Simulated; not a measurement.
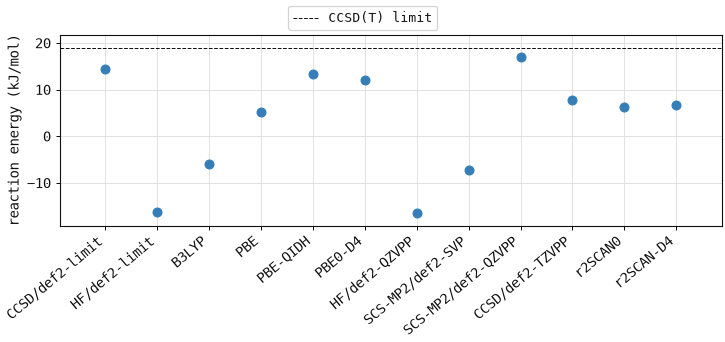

Electronic reaction energy of C₂H₇NS (CSCN) + HF (F) → CH₄FN (NCF) + CH₄S (CS) (SMILES in brackets) at several levels (functionals in def2-TZVPP unless a basis is named), isolated molecules at PBE0-D4 triple-zeta geometries, minima by their frequencies, no zero-point or thermal terms. The line is frozen-core CCSD(T) at the basis limit (MP2 extrapolated from triple and quadruple zeta, plus CCSD(T) less MP2 in a smaller set). PBE-QIDH holds a correlation term that converges slowly with the basis, so part of the distance to the limit is basis error. No dispersion term is added to B3LYP, PBE, PBE-QIDH and r2SCAN0. The distance of SCS-MP2/def2-SVP, SCS-MP2/def2-QZVPP and CCSD/def2-TZVPP to the limit includes basis error. The limit lies 6.7 kJ/mol from CCSD(T)/def2-TZVPP, so the line itself is uncertain by a part of that.

What do zero-point energy and temperature add?

Zero-point change 1.4 kJ/mol; at 298.15 K and 1 bar the CCSD(T) limit plus thermal terms gives an enthalpy of reaction of 17.4 and a free energy of 10.9 kJ/mol (harmonic PBE0-D4 modes, ideal gas).

Which level comes closest to the line (CCSD(T) limit), and which misses most?

Closest SCS-MP2/def2-QZVPP (17.0 kJ/mol), against 18.9 kJ/mol; farthest HF/def2-QZVPP (−16.4 kJ/mol).

Caveats: one conformer of each flexible molecule.
